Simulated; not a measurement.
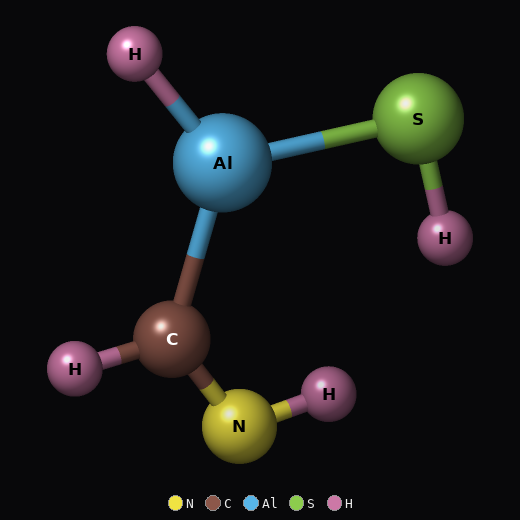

The computed structure is the end point of a PBE-D4/def2-SVP optimisation. No frequency run is at hand to confirm it as a minimum. Method: RKS PBE-D4/def2-SVP.

Q: Give the dipole moment at this level.

A: 0.45 D.

Q: What is the dispersion correction?

A: −15.9 kJ/mol.

The run behind this (8 atoms in its input) took 19 s on 2 threads of Arm Neoverse V2. The host was shared with other jobs. The program was a development build.
